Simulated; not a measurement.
# CH$_{3}$Cl$_{2}$FGe: what the fields show

```xyz
8

Ge    0.4606    0.4362    0.5216
F    -0.4499    0.9278    1.9343
C    -0.6788   -0.5908   -0.6747
H    -1.6842   -0.6628   -0.2183
Cl    1.1979    2.2598   -0.3732
Cl    2.1436   -0.6973    1.2649
H    -0.7408   -0.0721   -1.6491
H    -0.2484   -1.6008   -0.8058
```

Level of theory: RKS PBE/def2-SVP.

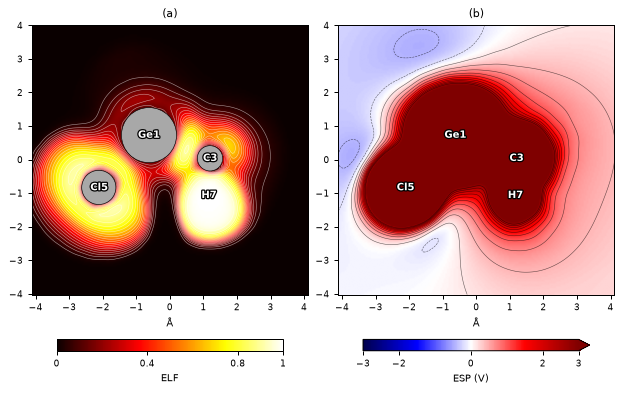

Figure 1. (a) ELF; (b) electrostatic potential on the plane of atoms Ge1, C3 and H7. Grey discs cover the atomic cores in the ELF map.

Describe what can be read from this map.

The plane passes through Ge, C, Cl and H nuclei. C–Ge (1.95 Å): the ELF peaks at about 0.90 between the atoms; a covalent bond. Ge–Cl (2.16 Å): the ELF peaks at about 0.80 in the valence shell of Cl, 0.8 Å from its nucleus, and is about 0.65 at the midpoint. C–H (1.11 Å): the ELF climbs to about 1 towards the hydrogen, as it does in any bond to H: an ordinary covalent bond to hydrogen. The ELF also peaks beside Cl5, away from the bonds: lone-pair regions. In this plane, outside the dense part of the molecule, the potential is most negative (−0.5 V) near Cl5 and Cl6.

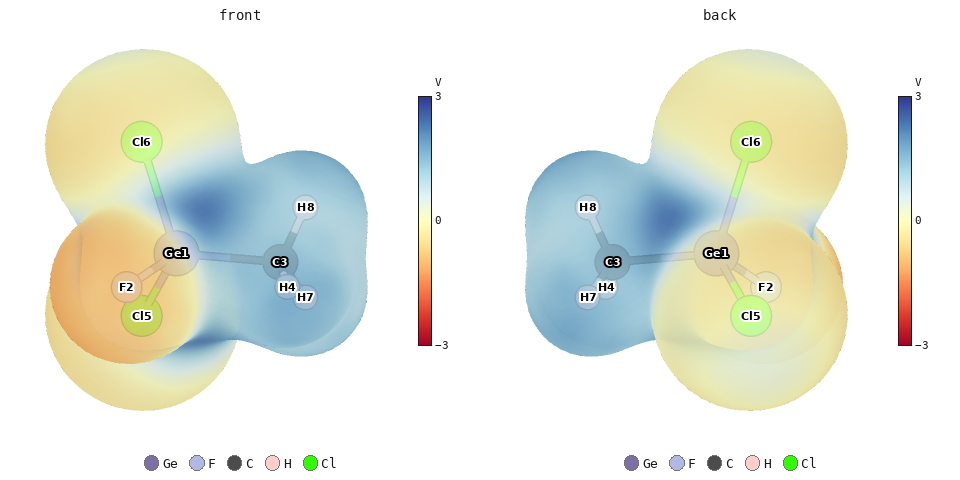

Figure 2. The molecular electrostatic potential painted on the density surface at 0.004 e/bohr³, seen from the front and from behind; the colour scale runs from red (negative) to blue (positive).

Which sites attract a positive test charge, and which a negative one?

A positive charge is drawn to the negative regions and a negative charge to the positive ones. The most negative region (about −1.1 V) lies over F2, the most positive (about +2.3 V) over Ge1. Cl5 shows a σ-hole: about +0.4 V at the tip opposite its bond, against about −0.3 V on its flanks. Cl6 shows a σ-hole: about +0.4 V at the tip opposite its bond, against about −0.3 V on its flanks.

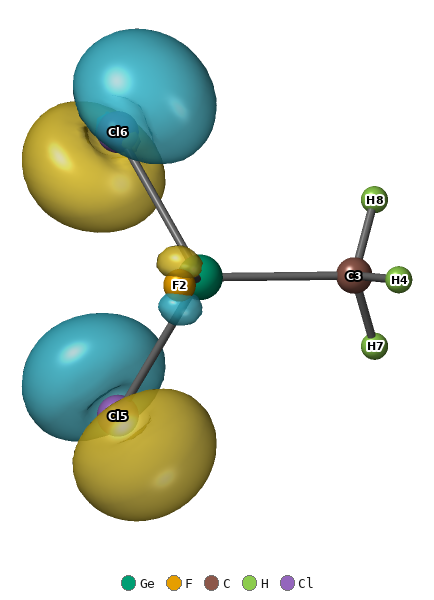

Figure 3. The HOMO at ±0.15 Å⁻³ᐟ² (yellow and cyan are the two phases), seen across its widest extent.

Describe this orbital and give its energy.

By Hirshfeld shares it lies mainly on Cl6 (about 45 %) and Cl5 (about 45 %); largely a combination of lone pairs on Cl6 and Cl5. Its energy is −7.66 eV.

Time and hardware: the PBE/def2-SVP relaxation behind this (8 atoms in its input) needed 11 s on 2 threads of Intel Xeon Platinum 8488C (Sapphire Rapids), with a peak memory of 0.18 GiB. The command was `dft run input.yaml --threads 2 --pin off --max-ram 3072MiB --backend cpu --events-out ev --progress --plain --runs-dir out`. The host was shared, and the program was a development build.
